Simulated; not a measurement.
**Geometry relaxation of C3H11InP (part 1 of 2)**

System: C3H11InP, multiplicity 2.
Method: wB97X-V/def2-SVP, UKS, core potentials def2-SVP.

Figures and captions count atoms from 1; the log counts them from 0 in places.

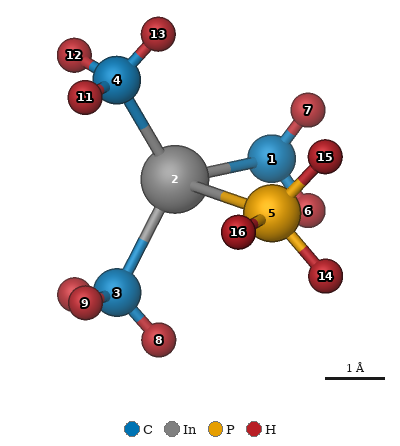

Fig. 1: The starting structure (ball-and-stick view, seen at a tilt; atoms are numbered from 1 in the order of the input). Sticks mark near contacts. Bond lengths as drawn: C–H 1.09 Å, C–In 2.18 Å, H–P 1.41 Å and In–P 2.87 Å.

### Input
```yaml
crystal:
  periodic: [false, false, false]
  atoms:
    - {symbol: C, position_ang: [-0.722980, 0.979220, -1.976810]}
    - {symbol: In, position_ang: [0.395960, -0.142790, -0.486840]}
    - {symbol: C, position_ang: [2.152280, 0.759910, 0.424970]}
    - {symbol: C, position_ang: [0.109250, -2.293920, -0.340760]}
    - {symbol: P, position_ang: [-1.371890, 0.494700, 1.687900]}
    - {symbol: H, position_ang: [-0.772760, 2.039940, -1.722440]}
    - {symbol: H, position_ang: [-1.739490, 0.595320, -2.084480]}
    - {symbol: H, position_ang: [2.006550, 1.827900, 0.599290]}
    - {symbol: H, position_ang: [2.400410, 0.279410, 1.373570]}
    - {symbol: H, position_ang: [3.011630, 0.645590, -0.240710]}
    - {symbol: H, position_ang: [0.426030, -2.673000, 0.632990]}
    - {symbol: H, position_ang: [0.707730, -2.797100, -1.104540]}
    - {symbol: H, position_ang: [-0.935100, -2.568780, -0.502370]}
    - {symbol: H, position_ang: [-1.587780, 1.839440, 2.064710]}
    - {symbol: H, position_ang: [-2.733430, 0.119990, 1.636830]}
    - {symbol: H, position_ang: [-1.116410, 0.001310, 2.987220]}
basis:
  gaussian:
    orbitals: def2-SVP
magnetization:
  spin_polarized: true
  initial_magnetization: 1
hamiltonian:
  xc: {name: wB97X-V}
relax: {}
```

Hardware: 8 threads of AMD EPYC (Zen 5), 32 GiB of memory available, shared host.

Launch command:
```bash
dft run in.yaml --threads 8 --pin off --max-ram 17400MiB --events-out events.jsonl --progress --plain --runs-dir runs
```

### Output
```
The last accepted step is kept in runs//last_step.txt (removed where the run ends without a failure and the disk answers)
Functional definition: wB97X-V
  name "wB97X-V"
  parameter omega = 0.3/bohr
  parameter cx = 0.167
  parameter cx1 = 0.603
  parameter cx2 = 1.194
  parameter css0 = 0.556
  parameter css1 = -0.257
  parameter cos0 = 1.219
  parameter cos1 = -1.850
  parameter b = 6.0
  parameter c = 0.01
  exchange = spin_sum(e_x_unif_sr(omega)*poly(b97_u_x, 1 - cx, cx1, cx2)) + cx*exact_x_sr(omega) + exact_x_lr(omega)
  correlation = spin_sum(e_c_pw_same_spin*poly(b97_u_same, css0, css1))
      + integral(e_c_pw_opposite_spin*poly(b97_u_opposite, cos0, cos1)) + vv10(b, c)
1634 factors; integrals over basis functions are off by at most 4.0e-4 eV
532 factors; integrals over basis functions are off by at most 4.4e-7 eV
mean field evaluation 1: about -17735.2297 eV, gradient 3.5e1 eV
mean field evaluation 2: about -17738.7729 eV, gradient 2.5e1 eV
mean field evaluation 4: about -17741.9826 eV, gradient 7.4e-1 eV
mean field evaluation 8: about -17742.0130 eV, gradient 9.8e-2 eV
mean field evaluation 16: about -17742.0136 eV, gradient 4.4e-4 eV
mean field -17742.01355725 eV, -652.0069722602 hartree, gradient 5.7e-5 eV, S^2 0.753529; 0 other end points of the search recorded, 0 dependent functions left out
the calculation of the forces begins
reference -17742.01355485 eV, -652.0069721721 hartree; 33, 32 occupied and 108, 109 virtual orbitals, 1634 factors
relax step   1: F+E_penalty+E_count = -17742.01355725 eV  Δ(F+E_penalty+E_count) = +0.000e0 eV  max|allowed force component| = 1.471e0 eV/Å  Δτ_max = 0.0000 Å  (32 SCF iters, accepted)
these checks for a lower state are left out or cut short: starts, cluster_reference, orbital_swaps, neighbouring_geometries, increment
1634 factors; integrals over basis functions are off by at most 5.6e-4 eV
532 factors; integrals over basis functions are off by at most 4.6e-7 eV
mean field -17742.21644688 eV, -652.0144283166 hartree, gradient 2.3e-5 eV, S^2 0.754091; 0 other end points of the search recorded, 0 dependent functions left out
[... from here on the field's lines of each further geometry are left out, up to the last ...]
relax step   2: F+E_penalty+E_count = -17742.21644688 eV  Δ(F+E_penalty+E_count) = -2.029e-1 eV  max|allowed force component| = 1.564e0 eV/Å  Δτ_max = 0.1949 Å  (36 SCF iters, accepted)
relax step   3: F+E_penalty+E_count = -17742.31542023 eV  Δ(F+E_penalty+E_count) = -9.897e-2 eV  max|allowed force component| = 2.821e-1 eV/Å  Δτ_max = 0.1999 Å  (37 SCF iters, accepted)
relax step   4: F+E_penalty+E_count = -17742.33984325 eV  Δ(F+E_penalty+E_count) = -2.442e-2 eV  max|allowed force component| = 1.401e-1 eV/Å  Δτ_max = 0.1120 Å  (35 SCF iters, accepted)
relax step   5: F+E_penalty+E_count = -17742.33387107 eV  Δ(F+E_penalty+E_count) = +5.972e-3 eV  max|allowed force component| = 5.307e-1 eV/Å  Δτ_max = 0.1070 Å  (38 SCF iters, rejected (line search))
relax step   6: F+E_penalty+E_count = -17742.34558211 eV  Δ(F+E_penalty+E_count) = -5.739e-3 eV  max|allowed force component| = 3.098e-2 eV/Å  Δτ_max = 0.0420 Å  (34 SCF iters, accepted)
relax step   7: F+E_penalty+E_count = -17742.34605916 eV  Δ(F+E_penalty+E_count) = -4.770e-4 eV  max|allowed force component| = 3.300e-2 eV/Å  Δτ_max = 0.0303 Å  (34 SCF iters, accepted)
relax step   8: F+E_penalty+E_count = -17742.34470218 eV  Δ(F+E_penalty+E_count) = +1.357e-3 eV  max|allowed force component| = 1.626e-1 eV/Å  Δτ_max = 0.0417 Å  (34 SCF iters, rejected (line search))
relax step   9: F+E_penalty+E_count = -17742.34662072 eV  Δ(F+E_penalty+E_count) = -5.616e-4 eV  max|allowed force component| = 9.192e-3 eV/Å  Δτ_max = 0.0208 Å  (30 SCF iters, accepted)
relax step  10: F+E_penalty+E_count = -17742.34680305 eV  Δ(F+E_penalty+E_count) = -1.823e-4 eV  max|allowed force component| = 1.223e-2 eV/Å  Δτ_max = 0.0240 Å  (31 SCF iters, accepted)
relax step  11: F+E_penalty+E_count = -17742.34693950 eV  Δ(F+E_penalty+E_count) = -1.364e-4 eV  max|allowed force component| = 1.482e-2 eV/Å  Δτ_max = 0.0213 Å  (31 SCF iters, accepted)
relax step  12: F+E_penalty+E_count = -17742.34711622 eV  Δ(F+E_penalty+E_count) = -1.767e-4 eV  max|allowed force component| = 2.710e-2 eV/Å  Δτ_max = 0.0386 Å  (34 SCF iters, accepted)
relax step  13: F+E_penalty+E_count = -17742.34715421 eV  Δ(F+E_penalty+E_count) = -3.799e-5 eV  max|allowed force component| = 3.990e-2 eV/Å  Δτ_max = 0.0170 Å  (32 SCF iters, accepted)
relax step  14: F+E_penalty+E_count = -17742.34722008 eV  Δ(F+E_penalty+E_count) = -6.587e-5 eV  max|allowed force component| = 3.356e-2 eV/Å  Δτ_max = 0.0058 Å  (32 SCF iters, accepted)
the calculation of the forces begins
reference -17742.34726704 eV, -652.0192358688 hartree; 33, 32 occupied and 108, 109 virtual orbitals, 1634 factors
relax step  15: F+E_penalty+E_count = -17742.34726942 eV  Δ(F+E_penalty+E_count) = -4.934e-5 eV  max|allowed force component| = 3.324e-3 eV/Å  Δτ_max = 0.0034 Å  (30 SCF iters, accepted)
```

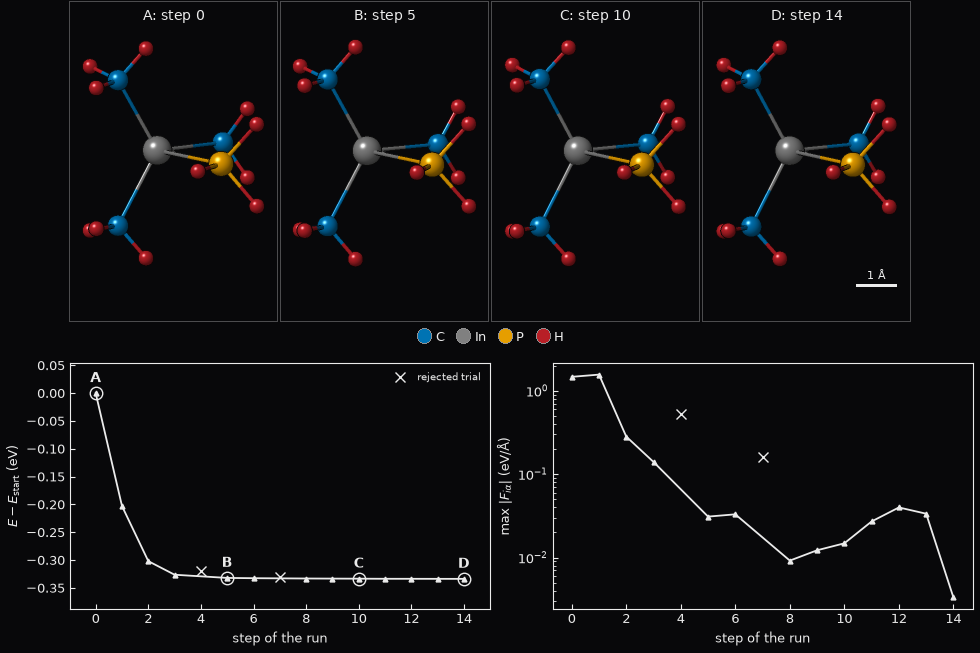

Fig. 2: Frames of the relaxation (ball-and-stick view, seen at a tilt) above the curves, on which the letters mark them (the first geometry is step 0 here and step 1 in the log).

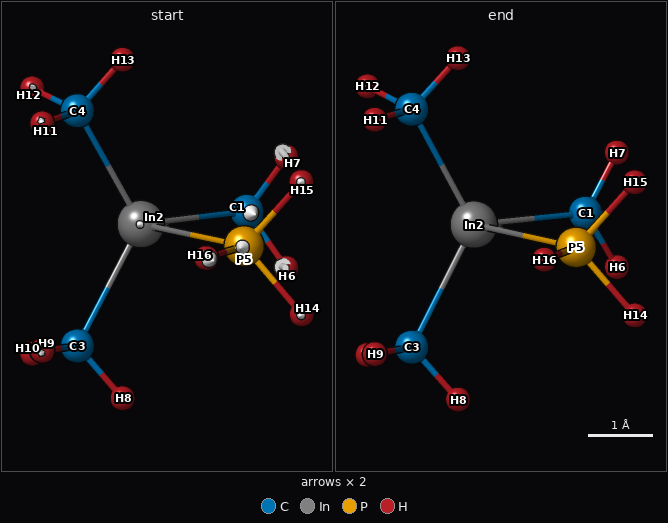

Fig. 3: Before (left) and after (right) the relaxation, at one scale (ball-and-stick view, seen at a tilt). The white arrows give the displacements, magnified 2 times. Over 14 geometry steps the energy falls by 0.334 eV. The largest force component goes from 1.5 to 0.0033 eV/Å. The line search rejected the trial steps at points 4, 7 (counted from 0) and went back. The largest moves after the best rigid fit, 0.29 Å, are those of H6 and H7. By element the largest moves are H 0.29 Å, C 0.22 Å, P 0.15 Å, In 0.06 Å. Among the contacts that change: In2–P5 2.874 → 2.944 Å, C1–In2 2.175 → 2.151 Å, C1–H6 1.092 → 1.101 Å, P5–H14 1.413 → 1.418 Å. Among the angles that change: In2–C1–H6 111.4° → 123.9°, In2–P5–H16 120.5° → 125.9°, H6–C1–H7 108.8° → 112.2°. (Atoms are counted from 1 in the order of the input.)

```
1634 factors; integrals over basis functions are off by at most 4.9e-4 eV
532 factors; integrals over basis functions are off by at most 4.7e-7 eV
mean field -17742.34726942 eV, -652.0192359562 hartree, gradient 2.6e-5 eV, S^2 0.753678; 1 other end points of the search recorded, 0 dependent functions left out
the calculation of the forces begins
reference -17742.34726704 eV, -652.0192358688 hartree; 33, 32 occupied and 108, 109 virtual orbitals, 1634 factors
Total energy: -17742.34726704 eV, -652.0192358688 hartree
Atom 0 at    -0.819845     0.994466    -1.780111 Å, force     0.000302    -0.000269    -0.000207 eV/Å
Atom 1 at     0.398776    -0.158193    -0.433127 Å, force    -0.001499     0.000363     0.002485 eV/Å
Atom 2 at     2.162833     0.783124     0.414105 Å, force    -0.000341    -0.000589    -0.000761 eV/Å
Atom 3 at     0.095647    -2.307286    -0.360260 Å, force     0.000555     0.000767    -0.000455 eV/Å
Atom 4 at    -1.374478     0.459736     1.834160 Å, force     0.003324    -0.001735    -0.001895 eV/Å
Atom 5 at    -0.661675     2.063657    -1.988406 Å, force     0.000447     0.000445     0.000203 eV/Å
Atom 6 at    -1.656279     0.576691    -2.360991 Å, force    -0.000221    -0.000554    -0.000045 eV/Å
Atom 7 at     2.001958     1.859843     0.589211 Å, force    -0.000340    -0.000073    -0.000498 eV/Å
Atom 8 at     2.453957     0.314185     1.368675 Å, force    -0.000323    -0.000297    -0.000353 eV/Å
Atom 9 at     3.017355     0.684026    -0.276963 Å, force     0.000418     0.000229     0.000639 eV/Å
Atom 10 at     0.417756    -2.729845     0.605944 Å, force     0.000210     0.000515    -0.000151 eV/Å
Atom 11 at     0.685034    -2.802805    -1.150631 Å, force    -0.000170    -0.000647     0.000414 eV/Å
Atom 12 at    -0.962564    -2.572076    -0.521332 Å, force     0.000032     0.000492    -0.000354 eV/Å
Atom 13 at    -1.583990     1.829347     2.135673 Å, force    -0.000350     0.001706     0.000928 eV/Å
Atom 14 at    -2.739976     0.100927     1.702592 Å, force    -0.001870    -0.000550     0.000348 eV/Å
Atom 15 at    -1.204508     0.011342     3.169991 Å, force    -0.000172     0.000199    -0.000298 eV/Å
Dipole moment:    -0.384405     0.129974     0.507377 e Å
```

### Trajectory as extended XYZ (Å, eV, eV/Å), 15 frames, from step=1 to step=15
```
16
Properties=species:S:1:pos:R:3:forces:R:3 step=1 energy=-17742.01356
C    -0.7230    0.9792   -1.9768   -0.0106  -0.3604   1.4705
In    0.3960   -0.1428   -0.4868    0.4302  -0.1838  -0.4153
C     2.1523    0.7599    0.4250   -0.3712  -0.1353  -0.1542
C     0.1092   -2.2939   -0.3408    0.0013   0.4234  -0.0153
P    -1.3719    0.4947    1.6879   -0.0710   0.0442   0.0171
H    -0.7728    2.0399   -1.7224    0.1107   0.5898  -0.4840
H    -1.7395    0.5953   -2.0845   -0.3706  -0.1290  -0.6640
H     2.0065    1.8279    0.5993   -0.0133   0.3718   0.0703
H     2.4004    0.2794    1.3736    0.0932  -0.1524   0.3296
H     3.0116    0.6456   -0.2407    0.2794  -0.0292  -0.2153
H     0.4260   -2.6730    0.6330    0.1002  -0.1433   0.3325
H     0.7077   -2.7971   -1.1045    0.1872  -0.1661  -0.2492
H    -0.9351   -2.5688   -0.5024   -0.3489  -0.1315  -0.0553
H    -1.5878    1.8394    2.0647    0.0120   0.1288  -0.0029
H    -2.7334    0.1200    1.6368   -0.1093  -0.0523  -0.0475
H    -1.1164    0.0013    2.9872    0.0806  -0.0748   0.0831
16
Properties=species:S:1:pos:R:3:forces:R:3 step=2 energy=-17742.21645
C    -0.7756    0.9675   -1.7896   -1.5636   1.1747  -0.5112
In    0.4594   -0.1874   -0.4781   -0.2134   0.1334   0.0374
C     2.1674    0.7645    0.4324    0.0149  -0.0738  -0.0898
C     0.1096   -2.3113   -0.3388    0.0908   0.0404  -0.0616
P    -1.3821    0.4995    1.6961    0.1140  -0.0749  -0.0041
H    -0.7847    2.1096   -1.8361    0.3101  -1.1824   0.0291
H    -1.7808    0.6210   -2.2091    1.1671   0.0987   0.3500
H     2.0140    1.8394    0.6045   -0.0376   0.0812   0.0015
H     2.4167    0.2811    1.3872    0.0819  -0.0217   0.1044
H     3.0287    0.6504   -0.2420    0.1697   0.0307   0.0037
H     0.4282   -2.6926    0.6413    0.0296  -0.1005   0.0849
H     0.7107   -2.8133   -1.1110    0.0411  -0.1613  -0.0442
H    -0.9434   -2.5809   -0.5030   -0.0871   0.0066  -0.0170
H    -1.5879    1.8499    2.0679   -0.0154   0.0445   0.0148
H    -2.7434    0.1156    1.6364   -0.0494  -0.0058   0.0025
H    -1.1069   -0.0059    2.9904   -0.0526   0.0101   0.0998
16
Properties=species:S:1:pos:R:3:forces:R:3 step=3 energy=-17742.31542
C    -0.8446    0.9925   -1.7050   -0.1154   0.0889  -0.0481
In    0.4293   -0.1802   -0.4271   -0.1019   0.0861  -0.0710
C     2.2179    0.7329    0.3930   -0.1091  -0.0015   0.0350
C     0.1671   -2.3329   -0.3758   -0.0513   0.0859   0.0567
P    -1.4893    0.5523    1.7726    0.2821  -0.1829  -0.0247
H    -0.7354    2.0857   -1.8374   -0.0333  -0.2031  -0.0388
H    -1.7392    0.5854   -2.2135    0.1751   0.1084   0.0393
H     2.0790    1.8118    0.5685    0.0319   0.0135   0.0077
H     2.5105    0.2533    1.3412    0.0340   0.0169   0.0051
H     3.0501    0.6090   -0.3193    0.0398   0.0088   0.0002
H     0.5011   -2.7516    0.5874   -0.0022  -0.0373  -0.0084
H     0.7736   -2.7933   -1.1729    0.0083  -0.0379  -0.0114
H    -0.8843   -2.6178   -0.5417   -0.0004  -0.0353  -0.0045
H    -1.6932    1.9112    2.1112   -0.0273   0.0536  -0.0004
H    -2.8502    0.1752    1.6793   -0.0586   0.0070  -0.0118
H    -1.2622    0.0736    3.0880   -0.0715   0.0290   0.0753
```

Timing: the run behind this (16 atoms in its input) took 45 s on 8 threads of AMD EPYC 9R45 (Zen 5). The machine was shared, so the time is rough. The program was a development build.
